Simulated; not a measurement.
# GaN: crystal structure

GaN, cubic, space group F4̄3m (No. 216); a = 4.455 Å. Cell and atoms were relaxed with LDA.

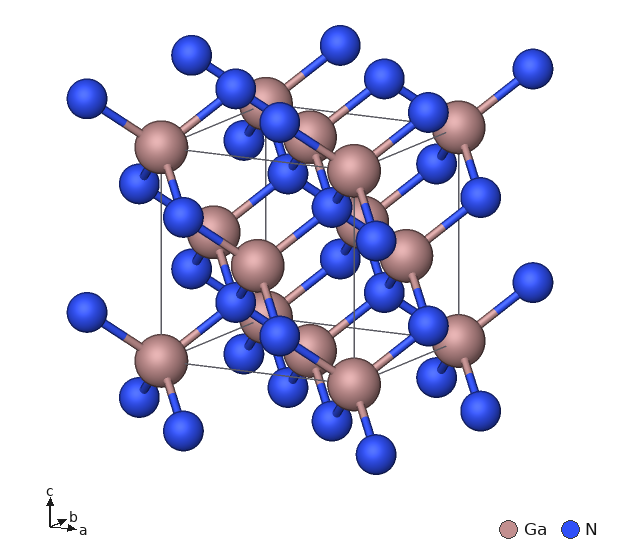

Thin lines mark the conventional cell. Atoms beyond the cell are drawn where they complete the neighbours of those inside.

**How many N atoms surround each Ga, and how are they arranged?** Four N, at the corners of a regular tetrahedron, 1.93 Å away.

**And seen from N: to which atoms is it bound?** To four Ga.

**Which formula do these two numbers give?** Each Ga has 4 bonds to N and each N has 4 to Ga, so there is 4/4 = 1 N for each Ga: GaN.

Measured cost: 3.1 s on 4 threads of Arm Neoverse V1, shared host (cell relaxation, LDA, GaN, 8 atoms, k-mesh 6×6×6, cutoff 420 eV).
